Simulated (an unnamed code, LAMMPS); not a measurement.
# Structural relaxation of aqueous Cs+ and SO4 2-, 1.7 mol of salt per kg of water, from a frame at 360 K (106 atoms), part 2 of 3

Wanted: the relaxed structure of aqueous Cs+ and SO4 2-, 1.7 mol of salt per kg of water, from a frame at 360 K (106 atoms) and its electronic structure.

unnamed code; Kohn-Sham DFT, PBE+D3(BJ), PAW (set soft_2), plane waves.

The cell: 37 O, 1 S, 66 H and 2 Cs. The network of contacts between molecules at the start is that of the classical potential that made the cell. The concentration wasn't checked against solubility and may exceed it. The density was typed from a rule of thumb and may lie off the real one at this temperature. The Brillouin zone is sampled at Γ only, in a cell whose shortest periodic width is 10 Å.

So far. Step 3 (Single point at the start): The r.m.s. force component of 0.67 eV/Å and the pressure of 0.64 GPa set the starting point.

### 4. Relaxation

With the cell held, the atoms are moved downhill towards a nearby minimum.

input.yaml reads:

```yaml
crystal:
  lattice:
    - [10.2866, 0.0, 0.0]
    - [0.0, 10.2866, 0.0]
    - [0.0, 0.0, 10.2866]
  atoms:
    [... the 106 atom lines of step 3 ...]
kpoints:
  mp_grid: { grid: [1, 1, 1] }
hamiltonian:
  xc: pbe
  dispersion: d3bj
scf:
  occupations: { method: fixed }
output:
  forces: true
relax:
  f_tol: 0.03
  max_steps: 200
```

Command:

```sh
> dft run input.yaml --threads 4 --pin off --max-ram 8192MiB --backend cpu --events-out ev --progress --plain --runs-dir out
```

Numbers of over 12 decimals in the logs are rounded to 6 here.

The log of the run:

```text
[...]
Crystal: 106 atoms, lattice volume = 1088.468 Å³
Basis set: ecut = 420 eV, 21247 PW (Γ), exchange–correlation on 144×144×144 points (8 copies of the dense FFT grid, shifted against one another)
Bands: 262, of which v1, the nominal top of the filled ones, is band 156 counted from 1 (155 counted from 0)
Symmetry: 1 space group operations
[...]
k-points: 1
[...]
SCF iter   1: F=—  HF=-34303.490660 eV  |F-HF|=—  |Δ(HF+E_count)|=         —  Δρ=3.22e-3  dr2=1.20e-1  ethr=1.77e-3  ⟨swp⟩=5.0  Hψ=928  notcnv=0  defer=103
[...]
SCF iter   3: F=—  HF=-34303.412502 eV  |F-HF|=—  |Δ(HF+E_count)|=   1.07e-2  Δρ=6.16e-4  dr2=5.52e-3  ethr=7.54e-6  ⟨swp⟩=2.0  Hψ=321  notcnv=0  defer=42
automatic band count: iteration 3 solves 200 bands in place of 262: the levels show a gap, and the empty bands left out lie too high to hold charge; the band table lists the bands solved (type scf.n_extra_bands for more)
SCF iter   4: F=—  HF=-34303.412553 eV  |F-HF|=—  |Δ(HF+E_count)|=   5.10e-5  Δρ=1.68e-4  dr2=3.90e-4  ethr=1.77e-6  ⟨swp⟩=2.0  Hψ=282  notcnv=0  defer=42
[...]
SCF iter   6: F=-34303.412622 eV  HF=-34303.412629 eV  |F-HF|=6.97e-6  |Δ(HF+E_count)|=   9.41e-6  Δρ=3.45e-5  dr2=1.12e-5  ethr=7.21e-9  ⟨swp⟩=5.0  Hψ=735  notcnv=0
SCF 1 converged in 6 iterations: F = -34303.412622 eV  dr2 = 1.12e-5
[...]
relax step   1: F+E_penalty+E_count = -34303.41262175 eV  Δ(F+E_penalty+E_count) = +0.000e0 eV  max|allowed force component| = 2.950e0 eV/Å  Δτ_max = 0.0000 Å  (6 SCF iters, dr2 threshold 2.25e-5 eV, accepted)
[... from here on, the SCF cycles and remarks between the steps are left out ...]
relax step   2: F+E_penalty+E_count = -34306.77638549 eV  Δ(F+E_penalty+E_count) = -3.364e0 eV  max|allowed force component| = 1.971e0 eV/Å  Δτ_max = 0.1950 Å  (6 SCF iters, dr2 threshold 1.00e-4 eV, accepted)
relax step   3: F+E_penalty+E_count = -34308.71948771 eV  Δ(F+E_penalty+E_count) = -1.943e0 eV  max|allowed force component| = 1.217e0 eV/Å  Δτ_max = 0.1947 Å  (7 SCF iters, dr2 threshold 1.00e-4 eV, accepted)
relax step   4: F+E_penalty+E_count = -34309.77891046 eV  Δ(F+E_penalty+E_count) = -1.059e0 eV  max|allowed force component| = 7.964e-1 eV/Å  Δτ_max = 0.1950 Å  (7 SCF iters, dr2 threshold 1.00e-4 eV, accepted)
relax step   5: F+E_penalty+E_count = -34310.36800050 eV  Δ(F+E_penalty+E_count) = -5.891e-1 eV  max|allowed force component| = 4.330e-1 eV/Å  Δτ_max = 0.1951 Å  (7 SCF iters, dr2 threshold 1.00e-4 eV, accepted)
relax step   6: F+E_penalty+E_count = -34310.69446775 eV  Δ(F+E_penalty+E_count) = -3.265e-1 eV  max|allowed force component| = 3.944e-1 eV/Å  Δτ_max = 0.1949 Å  (7 SCF iters, dr2 threshold 5.54e-5 eV, accepted)
relax step   7: F+E_penalty+E_count = -34310.86379122 eV  Δ(F+E_penalty+E_count) = -1.693e-1 eV  max|allowed force component| = 5.773e-1 eV/Å  Δτ_max = 0.1952 Å  (7 SCF iters, dr2 threshold 4.60e-5 eV, accepted)
relax step   8: F+E_penalty+E_count = -34310.97902510 eV  Δ(F+E_penalty+E_count) = -1.152e-1 eV  max|allowed force component| = 4.464e-1 eV/Å  Δτ_max = 0.1952 Å  (6 SCF iters, dr2 threshold 1.00e-4 eV, accepted)
relax step   9: F+E_penalty+E_count = -34311.07311300 eV  Δ(F+E_penalty+E_count) = -9.409e-2 eV  max|allowed force component| = 2.852e-1 eV/Å  Δτ_max = 0.2000 Å  (6 SCF iters, dr2 threshold 1.00e-4 eV, accepted)
relax step  10: F+E_penalty+E_count = -34311.15251672 eV  Δ(F+E_penalty+E_count) = -7.940e-2 eV  max|allowed force component| = 2.718e-1 eV/Å  Δτ_max = 0.1939 Å  (6 SCF iters, dr2 threshold 3.32e-5 eV, accepted)
relax step  11: F+E_penalty+E_count = -34311.22587966 eV  Δ(F+E_penalty+E_count) = -7.336e-2 eV  max|allowed force component| = 1.975e-1 eV/Å  Δτ_max = 0.1931 Å  (7 SCF iters, dr2 threshold 3.01e-5 eV, accepted)
relax step  12: F+E_penalty+E_count = -34311.25935459 eV  Δ(F+E_penalty+E_count) = -3.347e-2 eV  max|allowed force component| = 3.751e-1 eV/Å  Δτ_max = 0.1861 Å  (7 SCF iters, dr2 threshold 2.06e-5 eV, accepted)
relax step  13: F+E_penalty+E_count = -34311.31391237 eV  Δ(F+E_penalty+E_count) = -5.456e-2 eV  max|allowed force component| = 3.718e-1 eV/Å  Δτ_max = 0.1781 Å  (6 SCF iters, dr2 threshold 7.43e-5 eV, accepted)
relax step  14: F+E_penalty+E_count = -34311.37886129 eV  Δ(F+E_penalty+E_count) = -6.495e-2 eV  max|allowed force component| = 1.856e-1 eV/Å  Δτ_max = 0.2000 Å  (5 SCF iters, dr2 threshold 1.00e-4 eV, accepted)
relax step  15: F+E_penalty+E_count = -34311.43689520 eV  Δ(F+E_penalty+E_count) = -5.803e-2 eV  max|allowed force component| = 5.048e-1 eV/Å  Δτ_max = 0.1974 Å  (7 SCF iters, dr2 threshold 8.59e-6 eV, accepted)
relax step  16: F+E_penalty+E_count = -34311.46320737 eV  Δ(F+E_penalty+E_count) = -2.631e-2 eV  max|allowed force component| = 2.806e-1 eV/Å  Δτ_max = 0.1182 Å  (6 SCF iters, dr2 threshold 6.35e-5 eV, accepted)
relax step  17: F+E_penalty+E_count = -34311.48514892 eV  Δ(F+E_penalty+E_count) = -2.194e-2 eV  max|allowed force component| = 1.105e-1 eV/Å  Δτ_max = 0.0882 Å  (6 SCF iters, dr2 threshold 2.43e-5 eV, accepted)
relax step  18: F+E_penalty+E_count = -34311.50571579 eV  Δ(F+E_penalty+E_count) = -2.057e-2 eV  max|allowed force component| = 4.571e-1 eV/Å  Δτ_max = 0.1502 Å  (8 SCF iters, dr2 threshold 1.89e-6 eV, accepted)
relax step  19: F+E_penalty+E_count = -34311.52875397 eV  Δ(F+E_penalty+E_count) = -2.304e-2 eV  max|allowed force component| = 6.641e-1 eV/Å  Δτ_max = 0.1513 Å  (7 SCF iters, dr2 threshold 3.24e-5 eV, accepted)
relax step  20: F+E_penalty+E_count = -34311.57537314 eV  Δ(F+E_penalty+E_count) = -4.662e-2 eV  max|allowed force component| = 5.566e-1 eV/Å  Δτ_max = 0.1934 Å  (6 SCF iters, dr2 threshold 1.00e-4 eV, accepted)
relax step  21: F+E_penalty+E_count = -34311.62637341 eV  Δ(F+E_penalty+E_count) = -5.100e-2 eV  max|allowed force component| = 3.542e-1 eV/Å  Δτ_max = 0.1925 Å  (6 SCF iters, dr2 threshold 1.00e-4 eV, accepted)
relax step  22: F+E_penalty+E_count = -34311.65750177 eV  Δ(F+E_penalty+E_count) = -3.113e-2 eV  max|allowed force component| = 4.563e-1 eV/Å  Δτ_max = 0.1935 Å  (6 SCF iters, dr2 threshold 5.08e-5 eV, accepted)
relax step  23: F+E_penalty+E_count = -34311.67256015 eV  Δ(F+E_penalty+E_count) = -1.506e-2 eV  max|allowed force component| = 4.598e-1 eV/Å  Δτ_max = 0.1449 Å  (6 SCF iters, dr2 threshold 8.43e-5 eV, accepted)
relax step  24: F+E_penalty+E_count = -34311.70500513 eV  Δ(F+E_penalty+E_count) = -3.244e-2 eV  max|allowed force component| = 1.654e-1 eV/Å  Δτ_max = 0.0802 Å  (5 SCF iters, dr2 threshold 1.00e-4 eV, accepted)
[...]
relax step  43: F+E_penalty+E_count = -34311.98200483 eV  Δ(F+E_penalty+E_count) = +4.043e-2 eV  max|allowed force component| = 3.887e-1 eV/Å  Δτ_max = 0.2000 Å  (6 SCF iters, dr2 threshold 9.70e-5 eV, rejected (line search))
relax step  44: F+E_penalty+E_count = -34312.04543446 eV  Δ(F+E_penalty+E_count) = -2.300e-2 eV  max|allowed force component| = 8.172e-2 eV/Å  Δτ_max = 0.0970 Å  (10 SCF iters, accepted)
relax step  45: F+E_penalty+E_count = -34312.04771695 eV  Δ(F+E_penalty+E_count) = -2.282e-3 eV  max|allowed force component| = 5.973e-2 eV/Å  Δτ_max = 0.0307 Å  (8 SCF iters, accepted)
relax step  46: F+E_penalty+E_count = -34312.04887150 eV  Δ(F+E_penalty+E_count) = -1.155e-3 eV  max|allowed force component| = 5.140e-2 eV/Å  Δτ_max = 0.0424 Å  (8 SCF iters, accepted)
[...]
relax step  49: F+E_penalty+E_count = -34312.05152807 eV  Δ(F+E_penalty+E_count) = -5.799e-4 eV  max|allowed force component| = 3.702e-2 eV/Å  Δτ_max = 0.0217 Å  (8 SCF iters, accepted)
[...]
relax step  51: F+E_penalty+E_count = -34312.05911638 eV  Δ(F+E_penalty+E_count) = -6.442e-3 eV  max|allowed force component| = 2.639e-1 eV/Å  Δτ_max = 0.1930 Å  (8 SCF iters, dr2 threshold 1.92e-6 eV, accepted)
relax step  52: F+E_penalty+E_count = -34312.08315033 eV  Δ(F+E_penalty+E_count) = -2.403e-2 eV  max|allowed force component| = 1.991e-1 eV/Å  Δτ_max = 0.1901 Å  (5 SCF iters, dr2 threshold 6.97e-5 eV, accepted)
relax step  53: F+E_penalty+E_count = -34312.12453577 eV  Δ(F+E_penalty+E_count) = -4.139e-2 eV  max|allowed force component| = 2.818e-1 eV/Å  Δτ_max = 0.1933 Å  (6 SCF iters, dr2 threshold 2.26e-5 eV, accepted)
relax step  54: F+E_penalty+E_count = -34312.16093742 eV  Δ(F+E_penalty+E_count) = -3.640e-2 eV  max|allowed force component| = 5.668e-1 eV/Å  Δτ_max = 0.1912 Å  (5 SCF iters, dr2 threshold 4.52e-5 eV, accepted)
relax step  55: F+E_penalty+E_count = -34312.20101332 eV  Δ(F+E_penalty+E_count) = -4.008e-2 eV  max|allowed force component| = 1.564e-1 eV/Å  Δτ_max = 0.2000 Å  (5 SCF iters, dr2 threshold 1.00e-4 eV, accepted)
relax step  56: F+E_penalty+E_count = -34312.21986421 eV  Δ(F+E_penalty+E_count) = -1.885e-2 eV  max|allowed force component| = 5.156e-1 eV/Å  Δτ_max = 0.1732 Å  (8 SCF iters, dr2 threshold 1.86e-6 eV, accepted)
relax step  57: F+E_penalty+E_count = -34312.23514699 eV  Δ(F+E_penalty+E_count) = -1.528e-2 eV  max|allowed force component| = 1.898e-1 eV/Å  Δτ_max = 0.0474 Å  (5 SCF iters, dr2 threshold 2.02e-5 eV, accepted)
relax step  58: F+E_penalty+E_count = -34312.23565855 eV  Δ(F+E_penalty+E_count) = -5.116e-4 eV  max|allowed force component| = 5.468e-2 eV/Å  Δτ_max = 0.0862 Å  (7 SCF iters, dr2 threshold 4.88e-6 eV, accepted)
relax step  59: F+E_penalty+E_count = -34312.24306452 eV  Δ(F+E_penalty+E_count) = -7.406e-3 eV  max|allowed force component| = 3.270e-2 eV/Å  Δτ_max = 0.0464 Å  (8 SCF iters, accepted)
relax step  60: F+E_penalty+E_count = -34312.24386803 eV  Δ(F+E_penalty+E_count) = -8.035e-4 eV  max|allowed force component| = 2.410e-2 eV/Å  Δτ_max = 0.0120 Å  (7 SCF iters, accepted)
SCF converged after 7 iterations
Free energy (F): -34312.243868 eV
[...]
Internal energy: -34312.243868 eV  (E = F + TS)
E sigma→0 (E₀):  -34312.243868 eV
Fermi energy:    -1.466675 eV
[...]
--- Forces (eV/Å), atoms counted from 1 ---
  atom   1  O      0.00212110     0.00296168    -0.00349588
  atom   2  S     -0.00857996    -0.00826135     0.02409557
  atom   3  O     -0.00351206     0.00280666    -0.00773924
  atom   4  O     -0.00650439    -0.00321315    -0.00111190
  atom   5  O      0.01336210     0.01185502    -0.00951937
  atom   6  O      0.00070961     0.00494149    -0.00588884
  atom   7  H      0.00094892    -0.01056547     0.00222845
  atom   8  H     -0.00181928    -0.00024787    -0.00127613
  atom   9  O      0.00177287     0.00077966    -0.00479456
  atom  10  H      0.00105430    -0.00051234     0.00361799
  atom  11  H     -0.00188405     0.00124522    -0.00037019
  atom  12  O      0.00645580    -0.00597231    -0.00653099
  atom  13  H     -0.00214688     0.00543742     0.00522452
  atom  14  H     -0.00513478    -0.00030760     0.00299188
[...]
atom 105  Cs    -0.00137705    -0.00028584     0.00079411
  atom 106  Cs    -0.00548532    -0.00329805    -0.00221048
  max |Σ_I F_I| component: 6.61e-5 eV/Å
--- Relaxed structure (60 steps of the walk, 59 accepted, 0 SCFs on fresh bases) ---
  F+E_penalty+E_count = -34312.24386803 eV   max|allowed force component| = 2.410e-2 eV/Å
  atoms:
    - { symbol: O, position: [0.091805, 0.394593, 0.575273] }
    - { symbol: S, position: [0.996139, 0.468981, 0.654638] }
    - { symbol: O, position: [0.906457, 0.542820, 0.566014] }
    - { symbol: O, position: [0.067765, 0.565113, 0.740639] }
[...]
- { symbol: Cs, position: [0.893428, 0.734540, 0.306074] }
```

Run time: 2.8 min. Hardware: 4 threads of Intel Xeon Platinum 8488C (Sapphire Rapids), shared host; peak memory 1.2 GiB; 10 min of CPU time.

Relaxation path (22 of 60):

| step | energy less that of the first step (eV) | largest force component (eV/Å) |
| --- | --- | --- |
| 1 | 0.0000 | 2.9498 |
| 4 | -6.3663 | 0.7964 |
| 7 | -7.4512 | 0.5773 |
| 9 | -7.6605 | 0.2852 |
| 12 | -7.8467 | 0.3751 |
| 15 | -8.0243 | 0.5048 |
| 18 | -8.0931 | 0.4571 |
| 21 | -8.2138 | 0.3542 |
| 23 | -8.2599 | 0.4598 |
| 26 | -8.3246 | 0.2365 |
| 29 | -8.3461 | 0.3143 |
| 32 | -8.3795 | 0.6731 |
| 35 | -8.4557 | 0.5692 |
| 38 | -8.4909 | 0.4390 |
| 40 | -8.5531 | 0.3940 |
| 43 | -8.5694 | 0.3887 |
| 46 | -8.6362 | 0.0514 |
| 49 | -8.6389 | 0.0370 |
| 52 | -8.6705 | 0.1991 |
| 54 | -8.7483 | 0.5668 |
| 57 | -8.8225 | 0.1898 |
| 60 | -8.8312 | 0.0241 |

Relaxation step 43 was tried and not accepted.

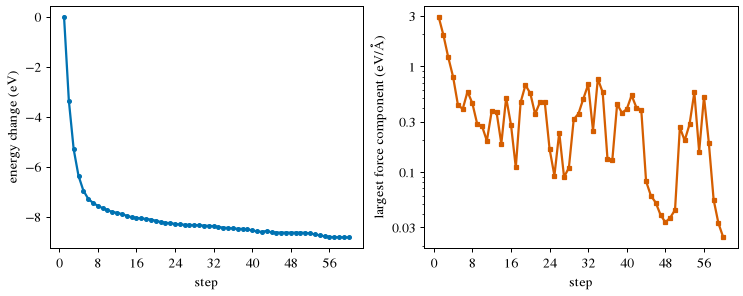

Energy and largest force along the relaxation.

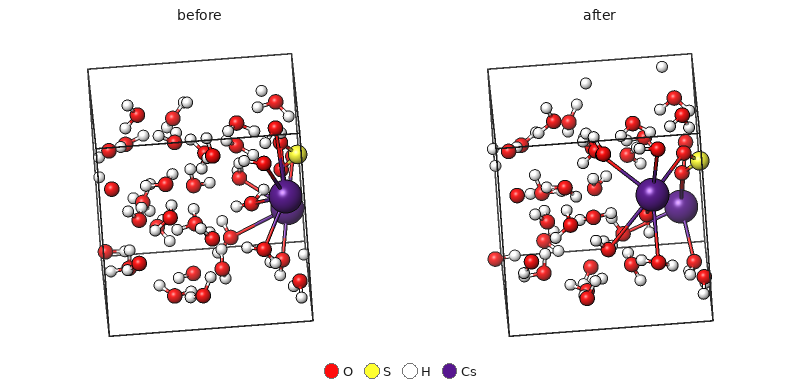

The structure before and after the relaxation, drawn at the same scale. Bonds to atoms that aren't drawn are left out.

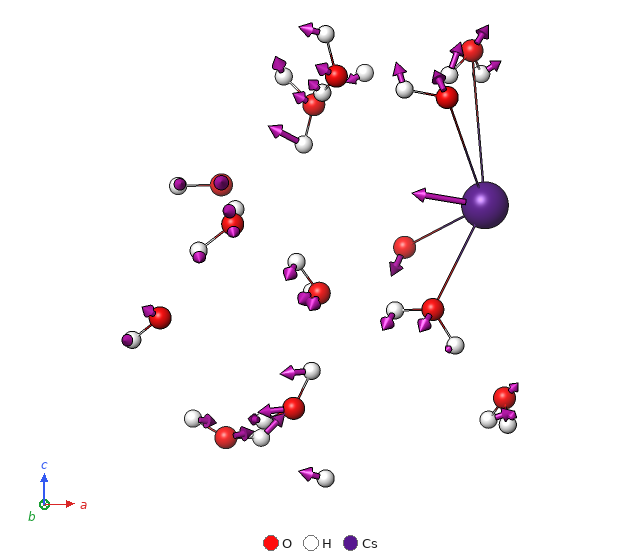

Displacements in the relaxation, scaled; the longest in the cell stands for 1.69 Å. Drawn is a stretch of 9 Å of the 10 Å that the cell measures along a and a slice 4 Å thick, seen along the normal of the ac plane. Bonds to atoms that aren't drawn are left out.

The atoms that moved most (Å):

| atom | dx | dy | dz | length |
| --- | --- | --- | --- | --- |
| Cs105 | -1.660 | -0.157 | 0.299 | 1.694 |
| O45 | -0.515 | 1.168 | 0.802 | 1.508 |
| H43 | 0.548 | -0.375 | -1.308 | 1.467 |
| H80 | 0.022 | 1.359 | 0.472 | 1.439 |
| H23 | 0.089 | -1.223 | -0.722 | 1.423 |
| H100 | 0.844 | -1.125 | 0.184 | 1.418 |
| H89 | -0.535 | -1.035 | 0.639 | 1.329 |
| H91 | 0.118 | 0.831 | 0.953 | 1.270 |

The relaxation changed the energy by -83.3 meV/atom, and atoms moved by 0.79 Å r.m.s., 1.7 Å at most.

### 5. Local order after relaxation

Bonds before and after, by the cutoffs listed below:

| pair | bonds before | bonds after | mean before (Å) | mean after (Å) | spread before (Å) | spread after (Å) |
| --- | --- | --- | --- | --- | --- | --- |
| H-O | 66 | 66 | 1.000 | 0.993 | 0.000 | 0.007 |
| O-Cs | 16 | 15 | 3.116 | 3.304 | 0.277 | 0.178 |
| O-S | 4 | 4 | 1.437 | 1.500 | 0.016 | 0.011 |

Density 1.46 g/cm³, 10.27 Å³ an atom.

g(r), total and by pair (bins of 0.2 Å):

| r (Å) | total | H-H | H-O | H-Cs | H-S | O-O | O-Cs |
| --- | --- | --- | --- | --- | --- | --- | --- |
| 0.90 | 4.13 | 0.00 | 9.50 | 0.00 | 0.00 | 0.00 | 0.00 |
| 1.10 | 1.10 | 0.00 | 2.53 | 0.00 | 0.00 | 0.00 | 0.00 |
| 1.30 | 0.00 | 0.00 | 0.00 | 0.00 | 0.00 | 0.00 | 0.00 |
| 1.50 | 0.99 | 2.19 | 0.00 | 0.00 | 0.00 | 0.00 | 0.00 |
| 1.70 | 1.37 | 0.45 | 2.75 | 0.00 | 0.00 | 0.00 | 0.00 |
| 1.90 | 0.42 | 0.05 | 0.92 | 0.00 | 0.00 | 0.00 | 0.00 |
| 2.10 | 0.76 | 1.85 | 0.08 | 0.00 | 0.00 | 0.00 | 0.00 |
| 2.30 | 0.67 | 1.73 | 0.00 | 0.00 | 0.00 | 0.00 | 0.00 |
| 2.50 | 0.49 | 1.02 | 0.06 | 0.00 | 0.00 | 0.63 | 0.00 |
| 2.70 | 0.92 | 0.65 | 0.09 | 0.00 | 1.74 | 4.99 | 0.00 |
| 2.90 | 0.84 | 0.59 | 1.14 | 0.37 | 3.18 | 0.54 | 0.00 |
| 3.10 | 1.21 | 0.83 | 1.82 | 0.33 | 2.04 | 0.27 | 3.02 |
| 3.30 | 1.16 | 0.73 | 1.73 | 0.88 | 0.00 | 0.52 | 2.73 |
| 3.50 | 1.17 | 0.98 | 1.33 | 3.48 | 0.53 | 0.76 | 1.46 |
| 3.70 | 0.98 | 1.18 | 0.68 | 2.59 | 0.00 | 1.10 | 1.30 |
| 3.90 | 1.08 | 1.31 | 0.90 | 1.94 | 0.45 | 0.88 | 0.76 |
| 4.10 | 1.06 | 1.14 | 0.90 | 0.99 | 1.18 | 1.31 | 1.75 |
| 4.30 | 1.02 | 0.98 | 1.03 | 0.54 | 1.06 | 1.23 | 1.92 |
| 4.50 | 1.04 | 1.09 | 1.05 | 0.80 | 1.65 | 0.78 | 1.72 |
| 4.70 | 0.88 | 0.88 | 0.82 | 0.75 | 0.57 | 1.20 | 0.00 |
| 4.90 | 0.99 | 1.08 | 0.95 | 1.09 | 1.38 | 0.87 | 0.97 |

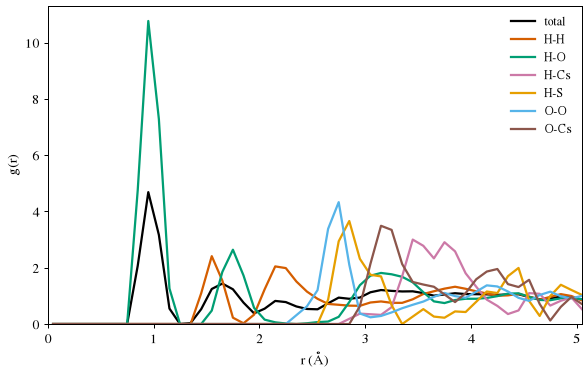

Pair distribution functions, lightly smoothed.

Bonds by pair of elements; cutoffs follow the first minimum of g(r), held within bounds set by covalent radii, and pairs that aren't listed don't count as bonded:

| pair A-B | cutoff (Å) | bonds | mean length (Å) | spread (Å) | shortest (Å) | B about A | A about B |
| --- | --- | --- | --- | --- | --- | --- | --- |
| H-O | 1.21 | 66 | 0.993 | 0.007 | 0.974 | 1 | 1.78 |
| O-Cs | 3.63 | 15 | 3.30 | 0.178 | 3.04 | 0.405 | 7.5 |
| O-S | 1.93 | 4 | 1.5 | 0.011 | 1.49 | 0.108 | 4 |

How many atoms have how many bonded neighbours:

| element | mean | 1 | 2 | 3 | 4 | 7 | 8 |
| --- | --- | --- | --- | --- | --- | --- | --- |
| Cs | 7.5 | 0 | 0 | 0 | 0 | 1 | 1 |
| H | 1 | 66 | 0 | 0 | 0 | 0 | 0 |
| O | 2.30 | 2 | 24 | 9 | 2 | 0 | 0 |
| S | 4 | 0 | 0 | 0 | 1 | 0 | 0 |

Bond angles, per cent of each kind in bins of 5°:

| angle (°) | O-Cs-O | H-O-H | Cs-O-H |
| --- | --- | --- | --- |
| 45–50 | 4.1 | 0.0 | 0.0 |
| 50–55 | 0.0 | 0.0 | 0.0 |
| 55–60 | 8.2 | 0.0 | 0.0 |
| 60–65 | 4.1 | 0.0 | 0.0 |
| 65–70 | 2.0 | 0.0 | 0.0 |
| 70–75 | 2.0 | 0.0 | 3.9 |
| 75–80 | 16.3 | 0.0 | 7.7 |
| 80–85 | 2.0 | 0.0 | 0.0 |
| 85–90 | 6.1 | 0.0 | 11.5 |
| 90–95 | 6.1 | 0.0 | 11.5 |
| 95–100 | 8.2 | 0.0 | 11.5 |
| 100–105 | 4.1 | 54.5 | 19.2 |
| 105–110 | 4.1 | 42.4 | 3.9 |
| 110–115 | 0.0 | 3.0 | 0.0 |
| 115–120 | 6.1 | 0.0 | 0.0 |
| 120–125 | 2.0 | 0.0 | 0.0 |
| 125–130 | 0.0 | 0.0 | 7.7 |
| 130–135 | 6.1 | 0.0 | 3.9 |
| 135–140 | 6.1 | 0.0 | 3.9 |
| 140–145 | 2.0 | 0.0 | 0.0 |
| 145–150 | 0.0 | 0.0 | 7.7 |
| 150–155 | 2.0 | 0.0 | 0.0 |
| 155–160 | 0.0 | 0.0 | 3.9 |
| 160–165 | 6.1 | 0.0 | 3.9 |
| 165–170 | 0.0 | 0.0 | 0.0 |
| 170–175 | 2.0 | 0.0 | 0.0 |

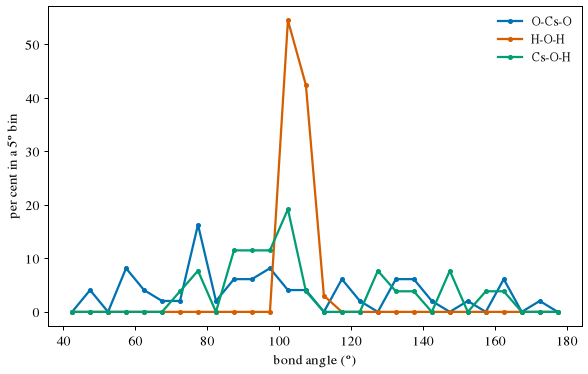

Distributions of the most common bond angles.

Bond angles (no mean is given where the spread exceeds 20°):

| angle | count | mean (°) | spread (°) |
| --- | --- | --- | --- |
| O-Cs-O | 49 | - | - |
| H-O-H | 33 | 105 | 2.6 |
| Cs-O-H | 26 | - | - |
| O-S-O | 6 | 110 | 0.9 |
| Cs-O-Cs | 2 | 120 | 3.4 |

Hydrogen bonds between water molecules (O–O under 3.5 Å, H–O···O angle under 30°):

| hydrogen bonds to other water | molecules |
| --- | --- |
| 0 | 0 |
| 1 | 0 |
| 2 | 3 |
| 3 | 13 |
| 4 | 16 |
| 5 | 1 |

First shells of the ions:

| ion | count | shell | mean number |
| --- | --- | --- | --- |
| Cs | 2 | water O within 4.0 A | 8 |

Bond length by coordination (bonds to H left out):

| element | coordination | atoms | mean bond length (Å) |
| --- | --- | --- | --- |
| Cs | 7 | 1 | 3.32 |
| Cs | 8 | 1 | 3.29 |
| O | 1 | 2 | 1.50 |
| O | 2 | 2 | 2.34 |
| O | 3 | 9 | 3.34 |
| O | 4 | 2 | 3.29 |

Counting bonds as in the table, 50 % of Cs atoms have 7 and as many 8, all H atoms have 1, 65 % of O atoms have 2 and all S atoms have 4 bonded neighbours. The 33 water molecules hold 3.45 hydrogen bonds each to other water on average, with a mean O–O distance of 2.73 Å. Ion shells in this frame: Cs 8.0 (water O within 4.0 Å).

[end of part 2 of 3]

[Logs are printed without paths, hosts, clocks, repeated set-up lines and the standing remarks that a program may print on its own settings, such as how far it seeks lower states.]

[Hosts, paths, dates, database ids (printed as entryN), source tags and the programs' standing remarks are cut or masked in the printed files.]
